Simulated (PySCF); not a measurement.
CH₆B₂F₂Si (SMILES BB[SiH2]C(F)F)

```xyz
12

B     2.3878   -0.1033    0.0601
B     1.0333    0.3716    0.7662
Si   -0.5491    0.8432   -0.3006
C    -1.7787   -0.6676   -0.1604
F    -1.9439   -1.0408    1.1427
F    -1.2538   -1.7582   -0.7931
H     3.2184    0.6603   -0.2691
H     2.6328   -1.2196   -0.2044
H     0.8880    0.4673    1.9282
H    -0.4583    0.9910   -1.7650
H    -1.3915    1.9700    0.1440
H    -2.7839   -0.5145   -0.5746
```

Geometry: GFN2-xTB.

All numbers below come from PBE0/pcSseg-1, SCF density, gas phase, non-relativistic (PySCF 2.14.0).

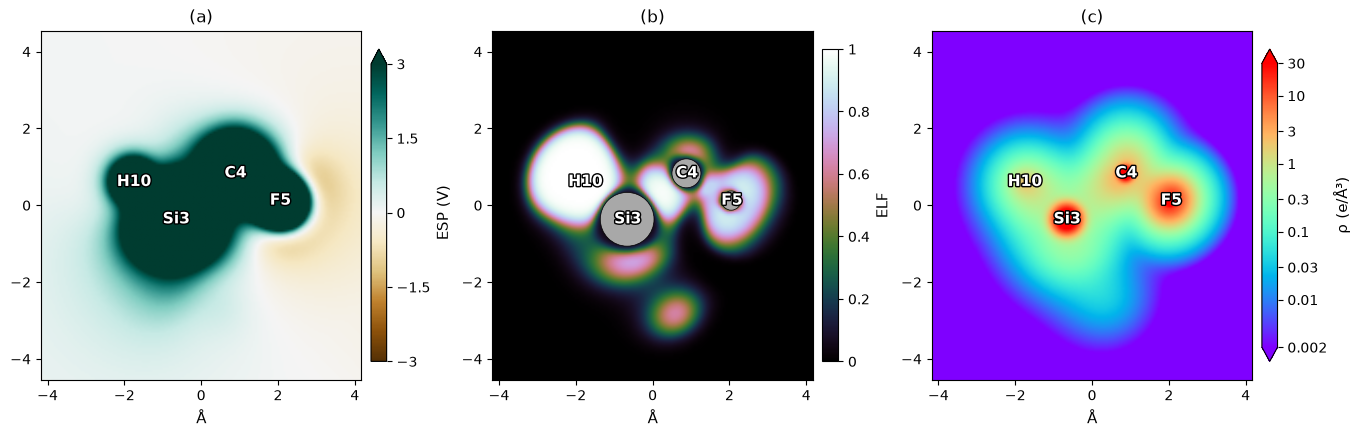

Figure 1. (a) molecular electrostatic potential; (b) electron localisation function; (c) total electron density on the plane of atoms Si3, C4 and F5. Grey discs cover the atomic cores in the ELF map.

**What does the map show?**

The section cuts through Si, C, F and H sites.
C–F (1.37 Å): the density is about 2.2 e/Å³ at the midpoint, with its minimum of 1.7 e/Å³ about 0.5 Å from C; the ELF peaks at about 0.80 between the atoms; a shared but strongly polarised pair.
C–Si (1.95 Å): ρ is about 0.89 e/Å³ halfway; the ELF peaks at about 1 between the atoms; localised, covalent bonding.
Si–H (1.47 Å): the density is about 0.79 e/Å³ at the midpoint; the ELF climbs to about 1 towards the hydrogen, as it does in any bond to H.
The ELF also peaks beside F5, away from the bonds: lone-pair regions.
In this plane, outside the dense part of the molecule, the potential is most negative (−1.0 V) near F5.

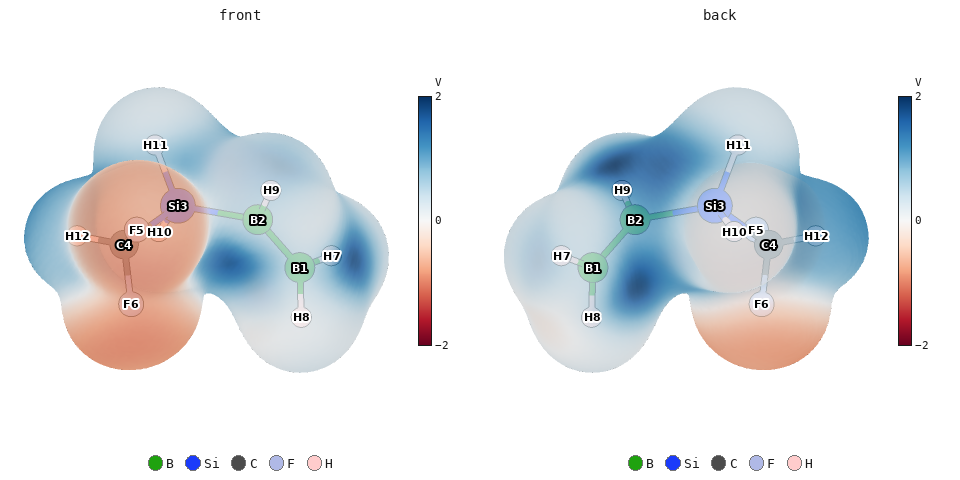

Figure 2. The molecular electrostatic potential painted on the density surface at 0.002 e/bohr³, seen from the front and from behind; red is negative and blue positive.

**Which sites attract a positive test charge, and which a negative one?**

A positive charge is drawn to the negative regions and a negative charge to the positive ones. The most negative region (about −0.9 V) lies over F5 and F6, the most positive (about +1.8 V) over B1 and B2.

**What dipole moment does the calculation give?**

Its dipole moment is 1.86 D.

Run time: the PBE0/pcSseg-1 NMR shielding run behind this (12 atoms in its input) needed 19 s of wall time on one thread of Arm Neoverse V1, with a peak memory of 0.67 GiB. The host was shared, so the time is rough.
